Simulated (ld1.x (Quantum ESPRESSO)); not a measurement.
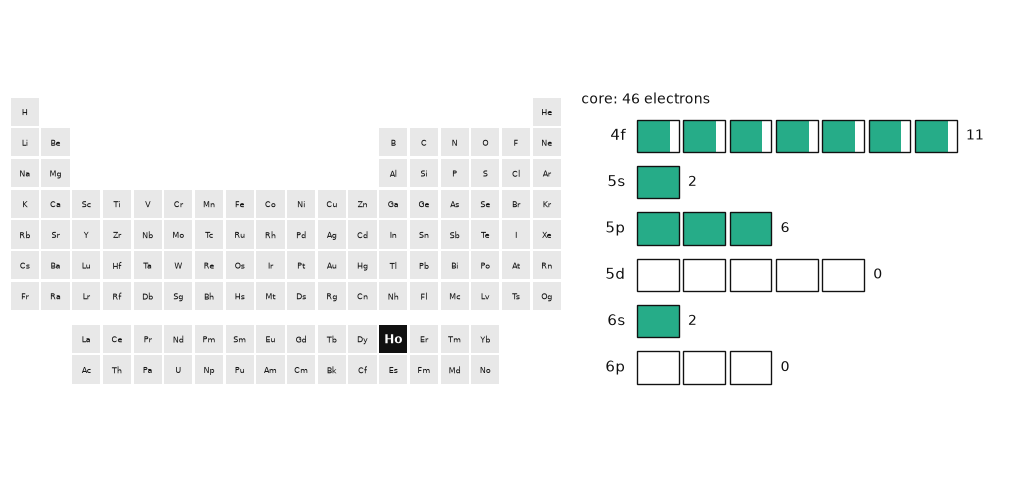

Figure 1. Left, the place of holmium in the periodic table; right, the valence shells of the reference configuration: a box for each of the 2l + 1 orbitals, shaded by the share of the shell that is filled, with the electron count at the right.

# Pseudopotential generation for Ho (part 1 of 2)

Holmium (Ho, Z = 67), core [Kr] 4d10, reference valence 4f11 5s2 5p6 5d0 6s2 6p0, valence charge 21. Computed at this level: PAW potential, BLYP, scalar-relativistic, made with ld1.x (Quantum ESPRESSO) 7.5.

## Input
```
 &input
   title='Ho', zed=67., rel=1, dft='BLYP', iswitch=3,
   config='[Xe] 4f11 5d0 6s2 6p0',
   nld=4, rlderiv=3.90, eminld=-6.0, emaxld=5.0, deld=0.02
 /
 &inputp
   pseudotype=3, lpaw=.true., tm=.true., lloc=-1, rcloc=0.65,
   nlcc=.true., new_core_ps=.true., rcore=0.45,
   which_augfun='PSQ', rmatch_augfun_nc=.true.,
   file_pseudopw='Ho.UPF', file_wfcaegen='ae.wfc', file_wfcncgen='nc.wfc', file_beta='beta', file_chi='chi', file_wfcusgen='us.wfc'
 /
8
5S  1  0   2.00   0.00  1.65  2.05  0.0
6S  2  0   2.00   0.00  1.65  2.05  0.0
5P  2  1   6.00   0.00  2.45  2.65  0.0
6P  3  1   0.00   0.00  2.45  2.65  0.0
5D  3  2   0.00   0.00  2.85  3.60  0.0
5D  3  2   0.00   5.00  2.85  3.60  0.0
4F  4  3  11.00   0.00  0.60  0.65  0.0
4F  4  3   0.00   1.45  0.60  0.65  0.0
 &test
   configts(1)='4f11 5s2 5p6 5d0 6s2 6p0'
 /
```

## Input of the test run
```
 &input
   title='Ho', zed=67., rel=1, dft='BLYP', iswitch=2,
   config='[Xe] 4f11 5d0 6s2 6p0'
 /
 &test
   file_pseudo='Ho.UPF', nconf=8,
   configts(1)='4f11 5s2 5p6 5d0 6s2 6p0',
   configts(2)='4f11 5s2 5p6 5d0 6s1 6p0',
   configts(3)='4f11 5s2 5p6 5d0 6s0 6p0',
   configts(4)='4f10 5s2 5p6 5d0 6s0 6p0',
   configts(5)='4f11 5s2 5p6 5d1 6s1 6p0',
   configts(6)='4f11 5s2 5p6 5d0 6s0 6p2',
   configts(7)='4f12 5s2 5p6 5d0 6s0 6p0',
   configts(8)='4f11 5s2 5p6 5d1 6s0 6p0'
 /
```

Hardware: 1 CPU thread, shared host.

Run as:
```bash
ld1.x < Ho.in > Ho.out
```

## Output
```
     Program LD1 v.7.5
     --------------------------- All-electron run ----------------------------

     Ho
     scalar relativistic calculation

     atomic number is 67.00
     dft =BLYP   lsd =0 sic =0 latt =0  beta=0.20 tr2=1.0E-14
     Exchange-correlation= BLYP
                           (   1   3   1   3   0   0   0)
     mesh =1265 r(mesh) =  99.01857 a.u. xmin = -7.00 dx = 0.01250
     1 Ry =  13.60569312 eV, c = 137.03599908

     n l     nl                  e(Ry)          e(Ha)          e(eV)
     1 0     1S 1( 2.00)     -4079.6990     -2039.8495    -55507.1321
     2 0     2S 1( 2.00)      -682.3835      -341.1917     -9284.3004
     2 1     2P 1( 6.00)      -604.5109      -302.2554     -8224.7894
     3 0     3S 1( 2.00)      -152.3786       -76.1893     -2073.2161
     3 1     3P 1( 6.00)      -128.5886       -64.2943     -1749.5365
     4 0     4S 1( 2.00)       -30.0718       -15.0359      -409.1476
     4 1     4P 1( 6.00)       -22.2440       -11.1220      -302.6448
     3 2     3D 1(10.00)       -98.4141       -49.2071     -1338.9927
     5 0     5S 1( 2.00)        -3.6858        -1.8429       -50.1485
     5 1     5P 1( 6.00)        -1.8840        -0.9420       -25.6338
     4 2     4D 1(10.00)       -11.6768        -5.8384      -158.8709
     4 3     4F 1(11.00)        -0.2144        -0.1072        -2.9172
     5 2     5D 1( 0.00)        -0.0678        -0.0339        -0.9220
     6 0     6S 1( 2.00)        -0.2698        -0.1349        -3.6714
     6 1     6P 1( 0.00)        -0.0746        -0.0373        -1.0144

     final scf error:  1.4E-15 reached in  33 iterations

     Etot =  -25234.413878 Ry,  -12617.206939 Ha, -343331.691365 eV

     Ekin =   27294.977641 Ry,   13647.488820 Ha,  371367.089579 eV
     Encl =  -61842.976530 Ry,  -30921.488265 Ha, -841416.560474 eV
     Eh   =    9855.766497 Ry,    4927.883248 Ha,  134094.534445 eV
     Exc  =    -542.181486 Ry,    -271.090743 Ha,   -7376.754914 eV

     normalization and overlap integrals

     s(1S/1S) =  1.000000  <r> =   0.0207  <r2> =    0.0006  r(max) =   0.0132
     s(2S/2S) =  1.000000  <r> =   0.0881  <r2> =    0.0092  r(max) =   0.0749
     s(2P/2P) =  1.000000  <r> =   0.0781  <r2> =    0.0074  r(max) =   0.0605
     s(3S/3S) =  1.000000  <r> =   0.2299  <r2> =    0.0604  r(max) =   0.2113
     s(3P/3P) =  1.000000  <r> =   0.2289  <r2> =    0.0607  r(max) =   0.2086
     s(4S/4S) =  1.000000  <r> =   0.5188  <r2> =    0.3038  r(max) =   0.4821
     s(4P/4P) =  1.000000  <r> =   0.5501  <r2> =    0.3444  r(max) =   0.5068
     s(3D/3D) =  1.000000  <r> =   0.2079  <r2> =    0.0507  r(max) =   0.1687
     s(5S/5S) =  1.000000  <r> =   1.2766  <r2> =    1.8377  r(max) =   1.1278
     s(5P/5P) =  1.000000  <r> =   1.5241  <r2> =    2.6541  r(max) =   1.2941
     s(4D/4D) =  1.000000  <r> =   0.5965  <r2> =    0.4132  r(max) =   0.5196
     s(4F/4F) =  1.000001  <r> =   0.8576  <r2> =    1.0378  r(max) =   0.5261
     s(5D/5D) =  1.000000  <r> =   3.6239  <r2> =   17.3913  r(max) =   2.1336
     s(6S/6S) =  1.000000  <r> =   4.0452  <r2> =   18.7375  r(max) =   3.3461
     s(6P/6P) =  1.000000  <r> =   6.1148  <r2> =   43.7608  r(max) =   4.8686

     ------------------------ End of All-electron run ------------------------

     --------------------- Generating PAW atomic setup --------------------

      Generating local potential from pseudized AE potential:
      Matching radius rcloc =   0.6500

      Local pseudo, rcloc= 0.651 Estimated cut-off energy=    58.26 Ry

      Computing core charge for nlcc:

       r > 0.45 : true rho core
      Core charge pseudized with two Bessel functions
      Integrated core pseudo-charge :  21.18
      Wfc-us  5S rcutus= 2.055  Estimated cut-off energy=    13.02 Ry
      Wfc-us  6S rcutus= 2.055  Estimated cut-off energy=    26.19 Ry
      Wfc-us  5P rcutus= 2.639  Estimated cut-off energy=    12.39 Ry
      Wfc-us  6P rcutus= 2.639  Estimated cut-off energy=    23.21 Ry
      Wfc-us  5D rcutus= 3.562  Estimated cut-off energy=     8.97 Ry
      Wfc-us  5D rcutus= 3.562  Estimated cut-off energy=    16.34 Ry
      Wfc-us  4F rcutus= 0.651  Estimated cut-off energy=   363.80 Ry
      Wfc-us  4F rcutus= 0.651  Estimated cut-off energy=   368.83 Ry

     Required augmentation: PSQ   radius:    3.600000

     Q pseudized with Bessel functions
     Expected ecutrho=    1611.5726 due to l1=  3   l2=  3

     Estimated PAW energy = -831.309013 Ryd

     The PAW screened D coefficients
    25.93350    13.11401     0.00000     0.00000     0.00000     0.00000
     0.00000     0.00000
    13.11401     6.53080     0.00000     0.00000     0.00000     0.00000
     0.00000     0.00000
     0.00000     0.00000     0.87498     1.75785     0.00000     0.00000
     0.00000     0.00000
     0.00000     0.00000     1.75785     1.38270     0.00000     0.00000
     0.00000     0.00000
     0.00000     0.00000     0.00000     0.00000    -0.02780     0.09876
     0.00000     0.00000
     0.00000     0.00000     0.00000     0.00000     0.09876     0.67710
     0.00000     0.00000
     0.00000     0.00000     0.00000     0.00000     0.00000     0.00000
    -3.59211    -2.74418
     0.00000     0.00000     0.00000     0.00000     0.00000     0.00000
    -2.74418    -2.09174

     The PAW descreened D coefficients (US)
     3.61692     9.18398     0.00000     0.00000     0.00000     0.00000
     0.00000     0.00000
     9.18398    -0.26204     0.00000     0.00000     0.00000     0.00000
     0.00000     0.00000
     0.00000     0.00000     8.53737    -0.20403     0.00000     0.00000
     0.00000     0.00000
     0.00000     0.00000    -0.20403    -2.53829     0.00000     0.00000
     0.00000     0.00000
     0.00000     0.00000     0.00000     0.00000     0.82282     3.53686
     0.00000     0.00000
     0.00000     0.00000     0.00000     0.00000     3.53686    -0.53532
     0.00000     0.00000
     0.00000     0.00000     0.00000     0.00000     0.00000     0.00000
     8.95964     7.11662
     0.00000     0.00000     0.00000     0.00000     0.00000     0.00000
     7.11662     5.69985

     ------------------- End of pseudopotential generation -------------------

     --------------------------- All-electron run ----------------------------

     Ho
     scalar relativistic calculation

     atomic number is 67.00
     dft = SLA  LYP  B88  BLYP   lsd =0 sic =0 latt =0  beta=0.20 tr2=1.0E-14
     Exchange-correlation=  SLA  LYP  B88  BLYP
                           (   1   3   1   3   0   0   0)
     mesh =1265 r(mesh) =  99.01857 a.u. xmin = -7.00 dx = 0.01250
     1 Ry =  13.60569312 eV, c = 137.03599908

     n l     nl                  e(Ry)          e(Ha)          e(eV)
     1 0     1S 1( 2.00)     -4079.6990     -2039.8495    -55507.1321
     2 0     2S 1( 2.00)      -682.3835      -341.1917     -9284.3004
     2 1     2P 1( 6.00)      -604.5109      -302.2554     -8224.7894
     3 0     3S 1( 2.00)      -152.3786       -76.1893     -2073.2161
     3 1     3P 1( 6.00)      -128.5886       -64.2943     -1749.5365
     4 0     4S 1( 2.00)       -30.0718       -15.0359      -409.1476
     4 1     4P 1( 6.00)       -22.2440       -11.1220      -302.6448
     3 2     3D 1(10.00)       -98.4141       -49.2071     -1338.9927
     5 0     5S 1( 2.00)        -3.6858        -1.8429       -50.1485
     5 1     5P 1( 6.00)        -1.8840        -0.9420       -25.6338
     4 2     4D 1(10.00)       -11.6768        -5.8384      -158.8709
     4 3     4F 1(11.00)        -0.2144        -0.1072        -2.9172
     5 2     5D 1( 0.00)        -0.0678        -0.0339        -0.9220
     6 0     6S 1( 2.00)        -0.2698        -0.1349        -3.6714
     6 1     6P 1( 0.00)        -0.0746        -0.0373        -1.0144

     final scf error:  1.4E-15 reached in  33 iterations

     Etot =  -25234.413878 Ry,  -12617.206939 Ha, -343331.691365 eV

     Ekin =   27294.977641 Ry,   13647.488820 Ha,  371367.089579 eV
     Encl =  -61842.976530 Ry,  -30921.488265 Ha, -841416.560474 eV
     Eh   =    9855.766497 Ry,    4927.883248 Ha,  134094.534445 eV
     Exc  =    -542.181486 Ry,    -271.090743 Ha,   -7376.754914 eV

     normalization and overlap integrals

     s(1S/1S) =  1.000000  <r> =   0.0207  <r2> =    0.0006  r(max) =   0.0132
     s(2S/2S) =  1.000000  <r> =   0.0881  <r2> =    0.0092  r(max) =   0.0749
     s(2P/2P) =  1.000000  <r> =   0.0781  <r2> =    0.0074  r(max) =   0.0605
     s(3S/3S) =  1.000000  <r> =   0.2299  <r2> =    0.0604  r(max) =   0.2113
     s(3P/3P) =  1.000000  <r> =   0.2289  <r2> =    0.0607  r(max) =   0.2086
     s(4S/4S) =  1.000000  <r> =   0.5188  <r2> =    0.3038  r(max) =   0.4821
     s(4P/4P) =  1.000000  <r> =   0.5501  <r2> =    0.3444  r(max) =   0.5068
     s(3D/3D) =  1.000000  <r> =   0.2079  <r2> =    0.0507  r(max) =   0.1687
     s(5S/5S) =  1.000000  <r> =   1.2766  <r2> =    1.8377  r(max) =   1.1278
     s(5P/5P) =  1.000000  <r> =   1.5241  <r2> =    2.6541  r(max) =   1.2941
     s(4D/4D) =  1.000000  <r> =   0.5965  <r2> =    0.4132  r(max) =   0.5196
     s(4F/4F) =  1.000001  <r> =   0.8576  <r2> =    1.0378  r(max) =   0.5261
     s(5D/5D) =  1.000000  <r> =   3.6239  <r2> =   17.3913  r(max) =   2.1336
     s(6S/6S) =  1.000000  <r> =   4.0452  <r2> =   18.7375  r(max) =   3.3461
     s(6P/6P) =  1.000000  <r> =   6.1148  <r2> =   43.7608  r(max) =   4.8686

     ------------------------ End of All-electron run ------------------------

     Computing logarithmic derivative in   3.91211
     Computing logarithmic derivative in   3.91211
     Computing the partial wave expansion
     R is outside the sphere for l=    0 j= 0.00
     R is outside the sphere for l=    0 j= 0.00
     R is outside the sphere for l=    1 j= 0.00
     R is outside the sphere for l=    1 j= 0.00
     R is outside the sphere for l=    2 j= 0.00
     R is outside the sphere for l=    2 j= 0.00
     R is outside the sphere for l=    3 j= 0.00
     R is outside the sphere for l=    3 j= 0.00

     ---------------------- Testing the pseudopotential ----------------------

     Ho
     scalar relativistic calculation

     atomic number is 67.00   valence charge is 21.00
     dft = SLA  LYP  B88  BLYP   lsd =0 sic =0 latt =0  beta=0.20 tr2=1.0E-14
     mesh =1265 r(mesh) =  99.01857 xmin = -7.00 dx = 0.01250

     n l     nl             e AE (Ry)        e PS (Ry)    De AE-PS (Ry)
     4 3     4F   1(11.00)       -0.21441       -0.21440       -0.00001
     1 0     5S   1( 2.00)       -3.68584       -3.68626        0.00042
     2 1     5P   1( 6.00)       -1.88405       -1.88438        0.00034
     3 2     5D   1( 0.00)       -0.06777       -0.06792        0.00015
     2 0     6S   1( 2.00)       -0.26985       -0.26995        0.00010
     3 1     6P   1( 0.00)       -0.07456       -0.07462        0.00007

     eps = 8.0E-15  iter = 24

     Etot =  -25234.413878 Ry,  -12617.206939 Ha, -343331.691365 eV
     Etotps =  -831.302996 Ry,    -415.651498 Ha,  -11310.453455 eV

     Ekin =     636.480764 Ry,     318.240382 Ha,    8659.761952 eV
     Encl =   -1251.811702 Ry,    -625.905851 Ha,  -17031.765865 eV
     Ehrt =     326.208663 Ry,     163.104332 Ha,    4438.294967 eV
     Ecxc =    -542.180721 Ry,    -271.090361 Ha,   -7376.744510 eV
     (Ecc =     -71.719067 Ry,     -35.859533 Ha,    -975.787617 eV)

     ---------------------- End of pseudopotential test ----------------------
```

## Output of the test run (extracts)
```
     ---------------------- Testing the pseudopotential ----------------------

     Ho
     scalar relativistic calculation

     atomic number is 67.00   valence charge is 21.00
     dft =SLA  LYP  B88  BLYP   lsd =0 sic =0 latt =0  beta=0.20 tr2=1.0E-14
     mesh =1265 r(mesh) =  99.01857 xmin = -7.00 dx = 0.01250

     n l     nl             e AE (Ry)        e PS (Ry)    De AE-PS (Ry)
     4 3     4F   1(11.00)       -0.21441       -0.21440       -0.00001
     1 0     5S   1( 2.00)       -3.68584       -3.68626        0.00042
     2 1     5P   1( 6.00)       -1.88405       -1.88438        0.00034
     3 2     5D   1( 0.00)       -0.06777       -0.06792        0.00015
     2 0     6S   1( 2.00)       -0.26985       -0.26995        0.00010
     3 1     6P   1( 0.00)       -0.07456       -0.07462        0.00007

     eps = 8.1E-15  iter = 16

     Etot =  -25234.413877 Ry,  -12617.206939 Ha, -343331.691352 eV
     Etotps =  -831.302999 Ry,    -415.651500 Ha,  -11310.453500 eV

     Ekin =     636.480759 Ry,     318.240379 Ha,    8659.761880 eV
     Encl =   -1251.811701 Ry,    -625.905851 Ha,  -17031.765854 eV
     Ehrt =     326.208665 Ry,     163.104332 Ha,    4438.294986 eV
     Ecxc =    -542.180721 Ry,    -271.090361 Ha,   -7376.744511 eV
     (Ecc =     -71.719067 Ry,     -35.859533 Ha,    -975.787617 eV)

     ---------------------- End of pseudopotential test ----------------------
```

(Continued in part 2.) Outcome of the run: generated, but the overlap operator is not positive, so unusable.

The calculation behind this took 1.8 s (wall time) on one thread (processor not recorded).
